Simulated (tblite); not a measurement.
# Geometry relaxation of C2H9NO2Si2

- system: C2H9NO2Si2, SMILES CC(=O)O[SiH2]N[SiH3]
- method: GFN2-xTB geometry optimisation, gas phase (tblite 0.8.0)

It belongs to a series of runs on one base structure; here: H on Si replaced by NHSiH3.

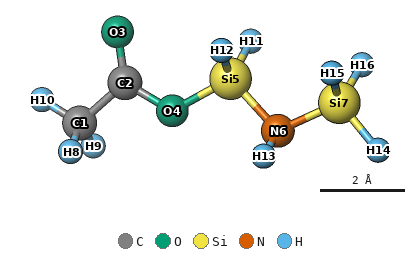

**Figure 1.** The structure as given in the input (ball-and-stick view, seen at a tilt; atoms are numbered from 1 in the order of the input).

The input
```
{"job": {"kind": "relax", "xc": "GFN2-xTB", "basis": "xTB"}, "charge": 0, "multiplicity": 1}
C      3.290300    -0.232100     0.065900
C      2.064700     0.501200     0.561200
O      2.119900     1.388800     1.406600
O      0.958900     0.021000    -0.043700
Si    -0.555800     0.570200     0.317300
N     -1.600400    -0.320400    -0.684800
Si    -3.189500     0.173200    -0.412800
H      3.397200    -0.061500    -1.004000
H      3.199000    -1.299200     0.289100
H      4.167800     0.156800     0.575200
H     -0.889700     0.318600     1.727700
H     -0.663500     1.992100    -0.077800
H     -1.358600    -0.145300    -1.640400
H     -4.033900    -0.629500    -1.321600
H     -3.331500     1.604900    -0.778200
H     -3.582500    -0.080000     1.008900
```

The first line tells a small driver script what to run in tblite; the rest is the geometry in Å.

Run as:
```bash
OMP_NUM_THREADS=1 python <driver script> task.json out
```

Output
```
step      E/eV     max force
  0    -639.10080    2.525
  1    -639.23250    2.457
  2    -639.29010    0.724
  3    -639.31051    0.523
  4    -639.35479    0.535
  5    -639.38124    0.583
  6    -639.42779    0.493
  7    -639.45570    0.339
  8    -639.47609    0.345
  9    -639.49431    0.323
 10    -639.51255    0.322
 11    -639.52542    0.303
 12    -639.53417    0.411
 13    -639.54108    0.231
 14    -639.54578    0.222
 15    -639.54908    0.197
 16    -639.55286    0.156
 17    -639.55646    0.164
 18    -639.55938    0.183
 19    -639.56131    0.168
 20    -639.56307    0.130
 21    -639.56508    0.141
 22    -639.56720    0.126
 23    -639.56923    0.163
 24    -639.57103    0.138
 25    -639.57251    0.103
 26    -639.57362    0.090
 27    -639.57438    0.117
 28    -639.57498    0.064
 29    -639.57563    0.086
 30    -639.57652    0.084
 31    -639.57740    0.066
 32    -639.57822    0.085
 33    -639.57895    0.076
 34    -639.57943    0.050
 35    -639.57977    0.053
 36    -639.58010    0.060
 37    -639.58055    0.061
 38    -639.58111    0.070
 39    -639.58164    0.059
 40    -639.58204    0.065
 41    -639.58243    0.059
 42    -639.58297    0.077
 43    -639.58371    0.082
 44    -639.58442    0.057
 45    -639.58487    0.047
 46    -639.58514    0.047
 47    -639.58545    0.050
 48    -639.58593    0.061
 49    -639.58662    0.086
 50    -639.58741    0.094
 51    -639.58816    0.073
 52    -639.58879    0.062
 53    -639.58928    0.065
 54    -639.58966    0.053
 55    -639.59002    0.041
 56    -639.59037    0.041
 57    -639.59066    0.038
 58    -639.59084    0.028
 59    -639.59093    0.020
 60    -639.59098    0.017
 61    -639.59102    0.018
 62    -639.59106    0.014
 63    -639.59109    0.012
 64    -639.59110    0.010
```

Trajectory as extended XYZ (Å, eV, eV/Å), 14 of the 65 frames kept, from step=0 to step=64
```
16
Properties=species:S:1:pos:R:3:forces:R:3 step=0 energy=-639.10080
C     3.2903   -0.2321    0.0659    0.0440   0.1410   0.2390
C     2.0647    0.5012    0.5612    0.1700   0.6290   0.8240
O     2.1199    1.3888    1.4066   -0.7820  -1.6690  -1.7260
O     0.9589    0.0210   -0.0437    0.5750   0.7750   0.7770
Si   -0.5558    0.5702    0.3173    0.6960   0.8250   0.8700
N    -1.6004   -0.3204   -0.6848    0.8820  -0.4030  -0.2270
Si   -3.1895    0.1732   -0.4128   -2.4570   0.2580   0.3440
H     3.3972   -0.0615   -1.0040   -0.0690  -0.2170   0.0440
H     3.1990   -1.2992    0.2891   -0.0740   0.2230  -0.2440
H     4.1678    0.1568    0.5752    0.0310   0.0250   0.0140
H    -0.8897    0.3186    1.7277    0.1720   0.0350  -0.3490
H    -0.6635    1.9921   -0.0778    0.2520  -0.1630   0.2820
H    -1.3586   -0.1453   -1.6404    0.1940  -0.4620  -0.5420
H    -4.0339   -0.6295   -1.3216    0.2050   0.1170   0.1480
H    -3.3315    1.6049   -0.7782   -0.1170  -0.2680   0.2100
H    -3.5825   -0.0800    1.0089    0.2790   0.1540  -0.6650
16
Properties=species:S:1:pos:R:3:forces:R:3 step=5 energy=-639.38124
C     3.3147   -0.2287    0.0717   -0.2380   0.1200   0.1460
C     2.0846    0.4835    0.5625   -0.3810  -0.1480  -0.3160
O     2.0539    1.3619    1.3714    0.2150   0.3480   0.4150
O     0.9727    0.0464   -0.0182    0.0840  -0.3370  -0.2860
Si   -0.5302    0.6173    0.3427    0.0880   0.0550   0.0600
N    -1.6065   -0.2587   -0.6762    0.4070  -0.0080  -0.2540
Si   -3.2560    0.1690   -0.4274   -0.3780   0.0880  -0.0750
H     3.3910   -0.0894   -0.9997    0.0880   0.0460  -0.1260
H     3.1917   -1.2885    0.2608    0.0750  -0.1340   0.0520
H     4.1859    0.1641    0.5831    0.0770  -0.0450  -0.0360
H    -0.8678    0.3189    1.7211    0.0640  -0.0060   0.0500
H    -0.6177    2.0155   -0.0338    0.1980   0.3170   0.1500
H    -1.3419   -0.2285   -1.6558    0.0060  -0.2980   0.2410
H    -4.0458   -0.6464   -1.3370   -0.0240  -0.0780  -0.0720
H    -3.3693    1.5899   -0.7492   -0.2650   0.1120   0.0310
H    -3.5669   -0.0679    0.9724   -0.0170  -0.0310   0.0210
16
Properties=species:S:1:pos:R:3:forces:R:3 step=10 energy=-639.51255
C     3.3006   -0.2193    0.0792    0.1730  -0.1600  -0.1460
C     2.0506    0.4757    0.5419    0.1800  -0.0350   0.0990
O     2.0129    1.3493    1.3698   -0.0910  -0.1730  -0.1980
O     0.9728    0.0052   -0.0642   -0.1290   0.2500   0.0490
Si   -0.4941    0.6829    0.3448   -0.1730   0.0050  -0.0710
N    -1.6068   -0.1281   -0.6935   -0.1580   0.0960   0.2640
Si   -3.3062    0.1743   -0.4806    0.1610   0.0970   0.0370
H     3.4088   -0.0974   -0.9955   -0.0420   0.1040  -0.0700
H     3.2081   -1.2884    0.2557   -0.0600  -0.0300   0.1040
H     4.1933    0.1537    0.5728   -0.1190   0.0970   0.0920
H    -0.8087    0.3215    1.7262    0.0710   0.0590  -0.1300
H    -0.4756    2.1310    0.0898    0.0950  -0.1940   0.0740
H    -1.3015   -0.4405   -1.5968    0.1060  -0.0630  -0.0360
H    -4.0695   -0.6973   -1.3874    0.2030   0.1310   0.0990
H    -3.5273    1.6090   -0.7101   -0.1460  -0.0890  -0.1020
H    -3.5649   -0.0732    0.9364   -0.0720  -0.0940  -0.0650
16
Properties=species:S:1:pos:R:3:forces:R:3 step=15 energy=-639.54908
C     3.3041   -0.2332    0.0665   -0.0560   0.0410   0.0310
C     2.0490    0.4609    0.5295    0.0120   0.0150  -0.0530
O     2.0085    1.3308    1.3585    0.0270  -0.0580   0.0010
O     0.9619    0.0221   -0.0839    0.0410  -0.0010  -0.0670
Si   -0.4977    0.6997    0.3404    0.1010  -0.0150   0.0390
N    -1.6129   -0.1029   -0.6877    0.0540  -0.0250  -0.1000
Si   -3.3053    0.1950   -0.4809    0.0010   0.0050   0.0470
H     3.4102   -0.0825   -1.0079    0.0020  -0.0930   0.0800
H     3.2079   -1.2990    0.2716    0.0280   0.0580  -0.0920
H     4.1729    0.1664    0.5844   -0.0750  -0.0010  -0.0120
H    -0.7845    0.3314    1.7152   -0.0120  -0.0010   0.0880
H    -0.4230    2.1401    0.1315   -0.0170   0.0370  -0.0360
H    -1.2818   -0.4947   -1.5575   -0.0670   0.0680   0.1720
H    -4.0340   -0.6876   -1.3862    0.0660  -0.0140  -0.0610
H    -3.6002    1.6075   -0.7255   -0.0430   0.0160  -0.0670
H    -3.5826   -0.0953    0.9207   -0.0620  -0.0330   0.0300
16
Properties=species:S:1:pos:R:3:forces:R:3 step=20 energy=-639.56307
C     3.3007   -0.2339    0.0637    0.0130  -0.0250  -0.0390
C     2.0465    0.4540    0.5099   -0.0460  -0.0210   0.0040
O     2.0015    1.3065    1.3566   -0.0300   0.0210   0.0500
O     0.9654    0.0317   -0.1211   -0.0320   0.0050   0.0040
Si   -0.4774    0.7147    0.3538   -0.0280   0.0310   0.0360
N    -1.6107   -0.0589   -0.6763   -0.0290   0.0530   0.0720
Si   -3.3088    0.2065   -0.4767   -0.0510  -0.0310  -0.0150
H     3.4146   -0.1041   -1.0072    0.0620   0.0550  -0.1000
H     3.2134   -1.2995    0.2526    0.0060  -0.0690   0.0720
H     4.1506    0.1793    0.5952    0.0640  -0.0240  -0.0140
H    -0.7650    0.3393    1.7319    0.0600   0.0130  -0.0020
H    -0.3906    2.1566    0.1517   -0.0380   0.0030  -0.0250
H    -1.2814   -0.5310   -1.5002    0.0030   0.0200   0.0040
H    -3.9884   -0.6892   -1.4097    0.0440  -0.0260  -0.0350
H    -3.6637    1.6030   -0.7512    0.0380  -0.0310   0.0100
H    -3.6143   -0.1166    0.9156   -0.0360   0.0260  -0.0220
16
Properties=species:S:1:pos:R:3:forces:R:3 step=25 energy=-639.57251
C     3.3016   -0.2408    0.0492    0.0140   0.0150   0.0230
C     2.0400    0.4460    0.4991    0.0480  -0.0080   0.0010
O     1.9892    1.2822    1.3645    0.0440  -0.0690  -0.0410
O     0.9584    0.0423   -0.1401   -0.0070   0.0040   0.0250
Si   -0.4719    0.7343    0.3742   -0.0310   0.0120  -0.0300
N    -1.6197   -0.0224   -0.6494   -0.0110  -0.0520  -0.0070
Si   -3.3254    0.2012   -0.4773    0.0260  -0.0020  -0.0330
H     3.4385   -0.1056   -1.0235   -0.0540  -0.0300   0.0830
H     3.2212   -1.3078    0.2578   -0.0190   0.0680  -0.0550
H     4.1503    0.1721    0.5877    0.0010  -0.0060  -0.0200
H    -0.7297    0.3492    1.7537    0.0490   0.0230   0.0210
H    -0.3943    2.1710    0.1471   -0.0100   0.0400   0.0210
H    -1.2861   -0.5285   -1.4515    0.0200   0.0180   0.0150
H    -3.9400   -0.7051   -1.4443   -0.0090  -0.0320  -0.0020
H    -3.6836    1.5909   -0.7675   -0.0080   0.0150   0.0160
H    -3.6559   -0.1205    0.9088   -0.0530   0.0060  -0.0160
16
Properties=species:S:1:pos:R:3:forces:R:3 step=30 energy=-639.57652
C     3.3034   -0.2414    0.0472   -0.0170  -0.0240  -0.0220
C     2.0414    0.4385    0.4950   -0.0110   0.0240   0.0250
O     1.9960    1.2650    1.3684    0.0040   0.0570   0.0610
O     0.9538    0.0479   -0.1438    0.0370   0.0080  -0.0080
Si   -0.4725    0.7476    0.3790    0.0390  -0.0050   0.0100
N    -1.6233   -0.0157   -0.6361    0.0140  -0.0240   0.0140
Si   -3.3313    0.1975   -0.4863   -0.0260   0.0000   0.0100
H     3.4357   -0.1116   -1.0222   -0.0140   0.0210  -0.0740
H     3.2194   -1.3055    0.2481    0.0010  -0.0720   0.0110
H     4.1542    0.1698    0.5822   -0.0150   0.0030   0.0040
H    -0.6984    0.3632    1.7640    0.0030   0.0210   0.0240
H    -0.3973    2.1855    0.1542   -0.0040   0.0170   0.0100
H    -1.2802   -0.5290   -1.4283    0.0250  -0.0180  -0.0310
H    -3.9220   -0.7208   -1.4590   -0.0060   0.0020   0.0100
H    -3.6963    1.5877   -0.7692   -0.0010  -0.0010  -0.0120
H    -3.6898   -0.1201    0.8954   -0.0290  -0.0080  -0.0320
16
Properties=species:S:1:pos:R:3:forces:R:3 step=34 energy=-639.57943
C     3.2999   -0.2479    0.0399    0.0070  -0.0020  -0.0040
C     2.0455    0.4393    0.5019    0.0310   0.0150   0.0020
O     2.0099    1.2595    1.3827   -0.0080  -0.0170  -0.0200
O     0.9576    0.0608   -0.1428    0.0020   0.0360   0.0110
Si   -0.4684    0.7540    0.3847   -0.0250   0.0080   0.0180
N    -1.6219   -0.0260   -0.6167    0.0010  -0.0080   0.0090
Si   -3.3337    0.1936   -0.4917    0.0240  -0.0060  -0.0060
H     3.4250   -0.1119   -1.0323   -0.0230   0.0000   0.0250
H     3.2174   -1.3149    0.2399   -0.0020   0.0240  -0.0100
H     4.1509    0.1654    0.5743    0.0120  -0.0370  -0.0290
H    -0.6713    0.3839    1.7757   -0.0320  -0.0020   0.0390
H    -0.4114    2.1924    0.1566    0.0180   0.0200  -0.0010
H    -1.2706   -0.5196   -1.4193   -0.0070  -0.0160  -0.0030
H    -3.9083   -0.7324   -1.4661   -0.0090   0.0090  -0.0130
H    -3.6971    1.5841   -0.7763    0.0080  -0.0050  -0.0310
H    -3.7310   -0.1218    0.8778    0.0030  -0.0190   0.0140
16
Properties=species:S:1:pos:R:3:forces:R:3 step=39 energy=-639.58164
C     3.2981   -0.2507    0.0353   -0.0150   0.0110  -0.0030
C     2.0527    0.4459    0.5078   -0.0310  -0.0010   0.0080
O     2.0228    1.2599    1.3934    0.0390   0.0200   0.0340
O     0.9588    0.0822   -0.1366   -0.0070  -0.0190   0.0060
Si   -0.4731    0.7592    0.3976    0.0180   0.0000  -0.0080
N    -1.6171   -0.0426   -0.6006   -0.0030  -0.0060  -0.0020
Si   -3.3290    0.1871   -0.4939   -0.0360  -0.0060   0.0040
H     3.4075   -0.1110   -1.0366    0.0060   0.0000  -0.0330
H     3.2123   -1.3169    0.2312   -0.0330  -0.0150  -0.0020
H     4.1614    0.1484    0.5586    0.0140   0.0100  -0.0070
H    -0.6742    0.3967    1.7943   -0.0210   0.0120  -0.0410
H    -0.4189    2.1976    0.1543    0.0010  -0.0110   0.0230
H    -1.2679   -0.5129   -1.4196    0.0130   0.0110   0.0570
H    -3.9073   -0.7330   -1.4732    0.0130   0.0070  -0.0060
H    -3.6838    1.5777   -0.7942    0.0090  -0.0170  -0.0070
H    -3.7498   -0.1291    0.8707    0.0330   0.0040  -0.0230
16
Properties=species:S:1:pos:R:3:forces:R:3 step=44 energy=-639.58442
C     3.2910   -0.2542    0.0212    0.0130  -0.0150  -0.0210
C     2.0582    0.4523    0.5160    0.0530   0.0000   0.0000
O     2.0489    1.2523    1.4149   -0.0160  -0.0200  -0.0250
O     0.9579    0.1063   -0.1291    0.0090   0.0020   0.0560
Si   -0.4728    0.7768    0.4114   -0.0210   0.0130   0.0100
N    -1.6184   -0.0438   -0.5696    0.0180   0.0210  -0.0210
Si   -3.3347    0.1783   -0.5046    0.0470   0.0010  -0.0220
H     3.3881   -0.1131   -1.0530   -0.0130  -0.0030   0.0080
H     3.1911   -1.3208    0.2151   -0.0130   0.0180  -0.0100
H     4.1710    0.1292    0.5310   -0.0430   0.0000  -0.0100
H    -0.6740    0.4234    1.8075   -0.0170  -0.0090   0.0240
H    -0.4118    2.2153    0.1768   -0.0190   0.0090  -0.0110
H    -1.2521   -0.5234   -1.3747    0.0000  -0.0140   0.0000
H    -3.8871   -0.7391   -1.4986    0.0040  -0.0310  -0.0210
H    -3.6895    1.5622   -0.8249    0.0020   0.0240   0.0060
H    -3.7735   -0.1432    0.8491   -0.0030   0.0030   0.0350
16
Properties=species:S:1:pos:R:3:forces:R:3 step=49 energy=-639.58662
C     3.2852   -0.2571    0.0074   -0.0340   0.0100   0.0120
C     2.0692    0.4590    0.5271   -0.0520  -0.0050   0.0130
O     2.0748    1.2545    1.4289    0.0420   0.0190   0.0050
O     0.9560    0.1174   -0.0982   -0.0150  -0.0170  -0.0210
Si   -0.4785    0.7883    0.4267    0.0010  -0.0220   0.0050
N    -1.6090   -0.0445   -0.5621   -0.0200   0.0130  -0.0350
Si   -3.3268    0.1696   -0.5161   -0.0390   0.0100   0.0160
H     3.3651   -0.1131   -1.0670   -0.0020   0.0040  -0.0060
H     3.1681   -1.3214    0.1999    0.0200  -0.0150  -0.0100
H     4.1742    0.1143    0.5074    0.0100  -0.0050  -0.0070
H    -0.6941    0.4370    1.8218   -0.0100   0.0060   0.0210
H    -0.4219    2.2260    0.1843   -0.0150   0.0020  -0.0040
H    -1.2377   -0.5331   -1.3594    0.0310  -0.0090   0.0060
H    -3.8809   -0.7504   -1.5150    0.0610   0.0320   0.0520
H    -3.6757    1.5580   -0.8389    0.0050  -0.0370   0.0120
H    -3.7757   -0.1459    0.8415    0.0170   0.0150  -0.0590
16
Properties=species:S:1:pos:R:3:forces:R:3 step=54 energy=-639.58966
C     3.2670   -0.2654   -0.0183    0.0120  -0.0120   0.0090
C     2.0762    0.4626    0.5415    0.0050  -0.0050  -0.0060
O     2.1264    1.2475    1.4505   -0.0460   0.0250  -0.0070
O     0.9446    0.1399   -0.0605   -0.0020   0.0070   0.0140
Si   -0.4889    0.8108    0.4593   -0.0030   0.0040   0.0030
N    -1.5991   -0.0265   -0.5480    0.0240  -0.0010  -0.0140
Si   -3.3194    0.1626   -0.5327    0.0260   0.0070  -0.0090
H     3.3279   -0.1137   -1.0932   -0.0230   0.0110   0.0090
H     3.1397   -1.3294    0.1682    0.0240  -0.0220  -0.0130
H     4.1714    0.0901    0.4656    0.0200  -0.0160  -0.0130
H    -0.7104    0.4704    1.8585   -0.0020   0.0150  -0.0170
H    -0.4393    2.2478    0.2022   -0.0120  -0.0250   0.0190
H    -1.2018   -0.5578   -1.3054   -0.0130   0.0100   0.0260
H    -3.8243   -0.7680   -1.5396   -0.0020  -0.0300  -0.0150
H    -3.6763    1.5413   -0.8690   -0.0100   0.0330   0.0010
H    -3.8014   -0.1538    0.8093   -0.0010  -0.0030   0.0150
16
Properties=species:S:1:pos:R:3:forces:R:3 step=59 energy=-639.59093
C     3.2616   -0.2697   -0.0230    0.0010   0.0000   0.0000
C     2.0770    0.4632    0.5483    0.0040  -0.0090   0.0030
O     2.1321    1.2545    1.4515    0.0070   0.0010  -0.0130
O     0.9403    0.1408   -0.0440    0.0080  -0.0170  -0.0070
Si   -0.4921    0.8173    0.4687    0.0110  -0.0040  -0.0020
N    -1.5923   -0.0126   -0.5539   -0.0090   0.0060   0.0050
Si   -3.3134    0.1636   -0.5427   -0.0080   0.0000   0.0000
H     3.3085   -0.1102   -1.0977   -0.0150   0.0130   0.0030
H     3.1372   -1.3364    0.1533   -0.0030   0.0070   0.0060
H     4.1757    0.0783    0.4481   -0.0010  -0.0020   0.0040
H    -0.7227    0.4820    1.8669    0.0010  -0.0020   0.0060
H    -0.4447    2.2533    0.2170   -0.0050   0.0080   0.0020
H    -1.1889   -0.5745   -1.2844   -0.0030   0.0000   0.0000
H    -3.8066   -0.7799   -1.5463    0.0050   0.0090   0.0040
H    -3.6806    1.5429   -0.8727    0.0080  -0.0080  -0.0080
H    -3.7987   -0.1541    0.7996    0.0000  -0.0030  -0.0020
16
Properties=species:S:1:pos:R:3:forces:R:3 step=64 energy=-639.59110
C     3.2605   -0.2710   -0.0252   -0.0020   0.0000   0.0010
C     2.0787    0.4622    0.5498   -0.0040   0.0040  -0.0010
O     2.1367    1.2548    1.4514   -0.0010   0.0060   0.0000
O     0.9407    0.1405   -0.0410   -0.0050  -0.0040   0.0080
Si   -0.4908    0.8193    0.4722   -0.0010   0.0000   0.0030
N    -1.5918   -0.0100   -0.5501    0.0040  -0.0040  -0.0040
Si   -3.3132    0.1627   -0.5444    0.0010   0.0010   0.0020
H     3.3002   -0.1070   -1.0994    0.0030   0.0000  -0.0010
H     3.1346   -1.3373    0.1503   -0.0010  -0.0040  -0.0040
H     4.1767    0.0744    0.4435    0.0000   0.0030  -0.0010
H    -0.7227    0.4865    1.8711    0.0070  -0.0030   0.0000
H    -0.4479    2.2560    0.2204    0.0050  -0.0030   0.0010
H    -1.1871   -0.5760   -1.2769   -0.0050   0.0010   0.0030
H    -3.8000   -0.7813   -1.5498   -0.0010   0.0010  -0.0010
H    -3.6793    1.5407   -0.8790    0.0020   0.0000  -0.0050
H    -3.8030   -0.1562    0.7959   -0.0020   0.0000  -0.0010
```

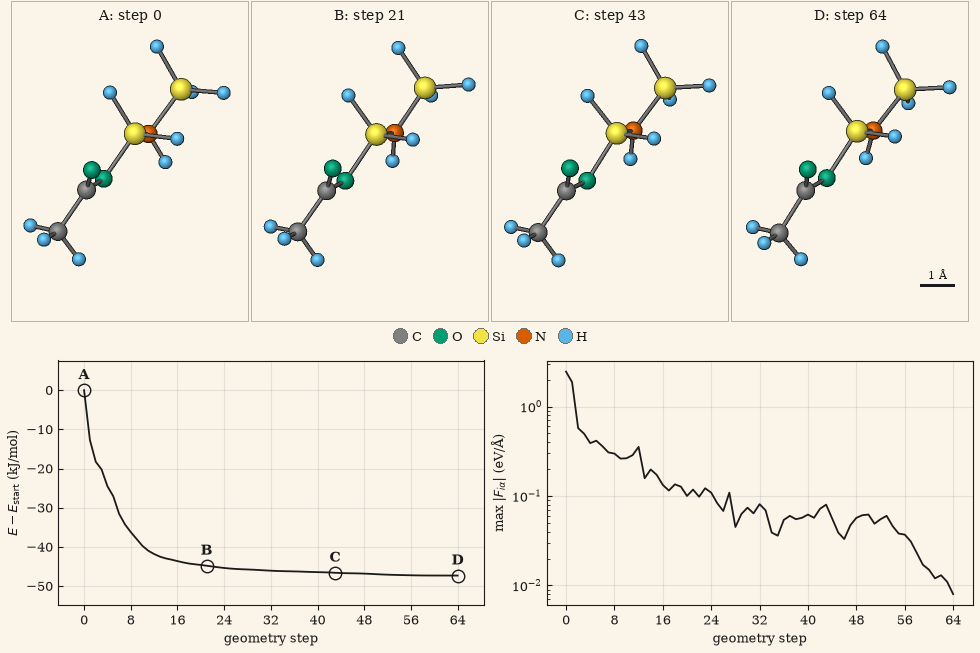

**Figure 2.** Frames of the relaxation (ball-and-stick view, seen at a tilt) above the curves, on which the letters mark them (steps are counted from 0).

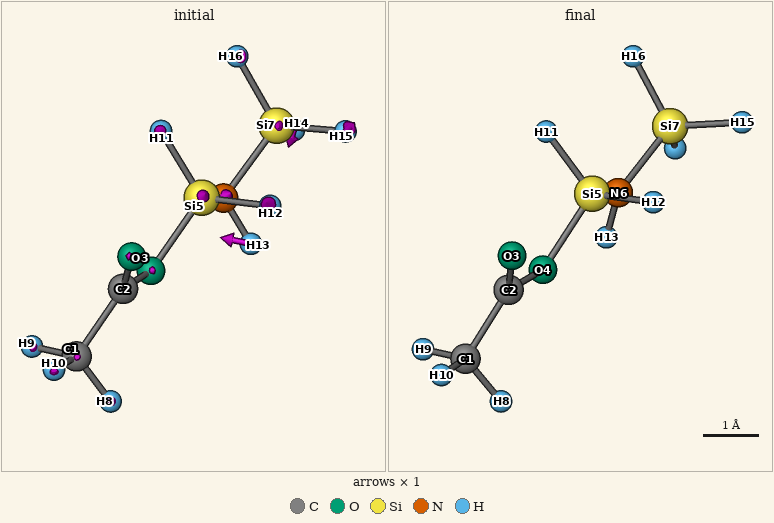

**Figure 3.** Before (left) and after (right) the relaxation, at one scale (ball-and-stick view, seen at a tilt). The pink arrows give the displacements, at true length. Over 64 geometry steps the energy falls by 47.3 kJ/mol. Largest force component: 2.5 eV/Å at the start, 0.008 eV/Å at the end. H13 moves most after the best rigid fit: 0.59 Å. Largest moves by element: H 0.59 Å, N 0.34 Å, Si 0.30 Å, O 0.14 Å, C 0.10 Å. Distances before and after: N6–Si7 1.686 → 1.730 Å, Si7–H16 1.497 → 1.462 Å, C2–O4 1.349 → 1.322 Å, C2–O3 1.227 → 1.202 Å. Among the angles that change: Si5–N6–Si7 109.3° → 126.0°, Si7–N6–H13 109.3° → 117.3°, Si5–N6–H13 108.8° → 116.4°. (Atoms are counted from 1 in the order of the input.)

Summary

- outcome: converged
- total energy: −639.5911 eV
- hardware: 1 CPU thread, shared host
- wall time: 1.2 s
- peak memory: 0.18 GiB

Hardware: one thread of Intel Xeon at 2.5 GHz. The machine was shared with other jobs.
